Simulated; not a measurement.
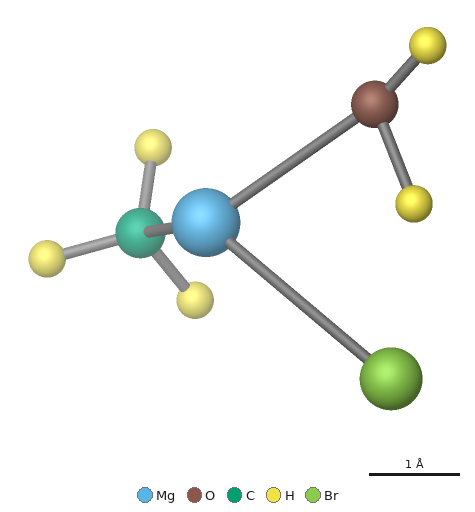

Starting structure of CH$_{5}$BrMgO. The picture is a ball-and-stick view, seen from a free direction.

The reaction that was planned forms Mg1–Br5, O2–H4 and breaks Mg1–O2, H4–Br5 (atoms numbered from 1 in input order).

Method: RKS PBE0-D4/def2-SVP.

Input file:
```yaml
crystal:
  periodic: [false, false, false]
  atoms:
    - {symbol: Mg, position_ang: [-0.050800, 0.800500, -0.058800]}
    - {symbol: O, position_ang: [1.373400, -0.218500, 1.608200]}
    - {symbol: C, position_ang: [-0.486800, 0.013800, -1.931500]}
    - {symbol: H, position_ang: [0.342100, -0.125200, 2.336800]}
    - {symbol: Br, position_ang: [-1.545800, 0.462400, 2.577600]}
    - {symbol: H, position_ang: [2.081400, -0.475400, 2.195000]}
    - {symbol: H, position_ang: [0.376500, -0.533300, -2.294400]}
    - {symbol: H, position_ang: [-0.781300, 0.754500, -2.666100]}
    - {symbol: H, position_ang: [-1.308800, -0.678800, -1.766900]}
basis:
  gaussian: {orbitals: def2-SVP}
hamiltonian: {xc: pbe0, dispersion: d4}
relax: {f_tol: 0.04, max_steps: 150, escape_saddle: false, constraints: [{distance: [0, 4]}, {distance: [1, 3]}, {distance: [0, 1]}, {distance: [3, 4]}]}
```

Command:
```bash
dft run in.yaml --threads 4 --pin off --events-out ev --progress --plain --max-ram 9574MiB
```

**What does the optimiser find from here?**

The atom that moves furthest after the best rigid fit is Mg1 (0.81 Å). By element the largest moves are Mg 0.81 Å, H 0.52 Å, Br 0.45 Å, O 0.44 Å, C 0.09 Å. Among the contacts that change: C3–H7 1.085 → 1.102 Å, C3–H9 1.087 → 1.103 Å, O2–H6 0.955 → 0.966 Å, Mg1–C3 2.077 → 2.072 Å. Bond angles that change, for instance: Mg1–O2–H6 166.9° → 116.9°, C3–Mg1–Br5 129.4° → 147.0°, O2–Mg1–C3 125.8° → 143.3°. The energy falls by 33.4 kJ/mol in 6 geometry steps. The largest force component left free by the constraints goes from 0.56 to 0.014 eV/Å.

History of the run:

| step | E − E(0), kJ/mol | largest force component, eV/Å |
| --- | --- | --- |
| 0 | 0.00 | 0.5569 |
| 1 | -10.86 | 0.4540 |
| 2 | -16.03 | 1.6469 |
| 3 | -28.89 | 0.4641 |
| 4 | -32.60 | 0.2400 |
| 5 | -33.13 | 0.0606 |
| 6 | -33.44 | 0.0141 |

Final geometry:

```xyz
9

Mg   -0.2248    0.0208    0.0532
O     1.2953   -0.5899    1.8315
C    -0.4866   -0.0355   -2.0014
H     0.3755   -0.0920    2.5452
Br   -1.3727    0.8385    2.7576
H     2.0354    0.0086    1.9991
H     0.4293   -0.3750   -2.5115
H    -0.7530    0.9557   -2.4033
H    -1.2985   -0.7311   -2.2705
```

The end point in the same view:

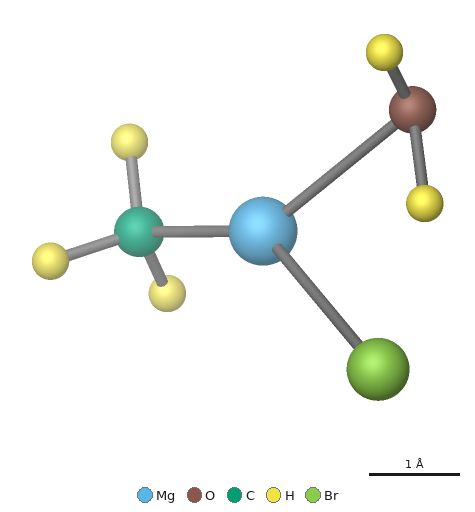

Timing: the PBE0-D4/def2-SVP run behind this (9 atoms in its input) took 21 s of wall time on 4 threads of virtual AMD Turin. The host was shared, and the program was a development build.
